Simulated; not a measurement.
## PtC (model cell, started as CsCl type), mode at Γ of 273.8i cm⁻¹, pattern of space group no. 160: energy from the parent against largest atomic shift, fitted and tested on a withheld row

System: PtC (model cell, started as CsCl type), mode at Γ of 273.8i cm⁻¹, pattern of space group no. 160, 1 Pt and 1 C in the cell. Cell as run: a = 2.771, b = 2.771, c = 2.771 Å, angles 90.0, 90.0, 90.0°, 2 atoms. From the study “PtC (model cell, started as CsCl type): following an unstable mode”.

Method: DFT PBEsol, scalar-relativistic, plane waves, PAW. Settings shared by all rows: cutoff 420 eV, Methfessel-Paxton occupations, smearing width 0.15 eV. Each path keeps the symmetry of its pattern, so a lower phase may lie along a pattern not tried. Spin-orbit coupling is left out, which can matter for the heavy elements here. A phonon run warned that its eigensolver left some bands unconverged in a pass. The starting cell was built on a prototype and not taken from a measurement, so the phase need not exist.

Computed values, one withheld:

```csv
largest atomic shift (Å),energy from the parent (meV/atom)
0,0.00
0.04,-1.39
0.08,-5.40
0.14,-15.03
0.22,-30.06
0.32,?
0.45,4.31
```

Fit the rows given and predict the energy from the parent at largest atomic shift = 0.32 Å.

**Law.** Measured from the parent, where it is zero, the energy is expanded in even powers of the amplitude, as for a mode whose two signs are alike. In symbols, E = c2 u² + c4 u⁴ + c6 u⁶, with energy from the parent in meV/atom.

**Fit.** Least squares on 5 rows gives c2 = -872.619, c4 = 5444.81 and c6 = -5088.76.

```csv
largest atomic shift (Å),computed,fit,computed − fit
0.04,-1.39,-1.382,-0.008
0.08,-5.40,-5.363,-0.037
0.14,-15.03,-15.050,0.020
0.22,-30.06,-30.057,-0.003
0.45,4.31,4.310,0.000
```

The quadratic term is negative, so the parent is unstable along this mode; the fit's minimum lies at u = 0.303 Å, 38.2 meV/atom down.

**Prediction.** At largest atomic shift = 0.32 Å the law predicts -37.727 meV/atom. The computed value is -38.78 meV/atom, 1.053 below the prediction (2.8 % of it). The row lies between fitted rows, so this is an interpolation. The miss is 55 times the rms residual of the fit, 0.019.

So the prediction fails: the law follows the fitted rows but not this one.

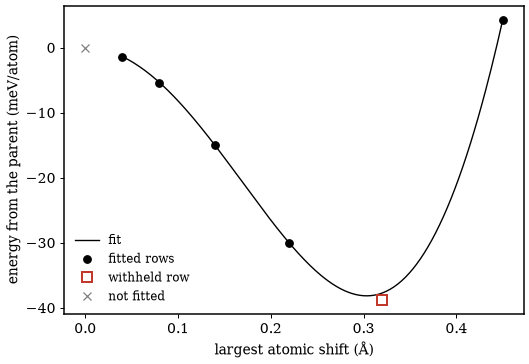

The rows, the fitted law and the withheld row.

Measured cost of this study's runs, whether or not they are used above (PBEsol, PtC, cutoff 420 eV), all on 4 threads of Arm Neoverse V2, shared host:

| run | atoms | k-mesh | q-mesh | runs | wall time |
| --- | --- | --- | --- | --- | --- |
| SCF | 2 | 8×8×8 | – | 1 | 0.35 s |
| cell relaxation | 2 | 8×8×8 | – | 1 | 2 s |
| cell relaxation | 2 | 14×14×14 | – | 1 | 2.3 s |
| cell relaxation | 2 | 16×16×16 | – | 2 | 2.6 to 35 s each |
| DFPT phonons | 2 | 16×16×16 | – | 1 | 7.6 s |
| DFPT phonons | 2 | 16×16×16 | 4×4×4 | 1 | 3.9 min |
| SCF | 4 | 14×10×10 | – | 9 | 1.8 to 4.4 s each |
| cell relaxation | 4 | 14×10×10 | – | 1 | 28 s |
| cell relaxation | 2 | 12×12×14 | – | 2 | 4.4 to 4.6 s each |
| DFPT phonons | 2 | 12×12×14 | – | 2 | 12 s each |
| SCF | 2 | 16×16×16 | – | 17 | 0.68 to 3.4 s each |

[Logs are printed without paths, hosts, clocks, repeated set-up lines and the standing remarks that a program may print on its own settings, such as how far it seeks lower states.]

[Hosts, paths, dates, database ids (printed as entryN), source tags and the programs' standing remarks are cut or masked in the printed files.]
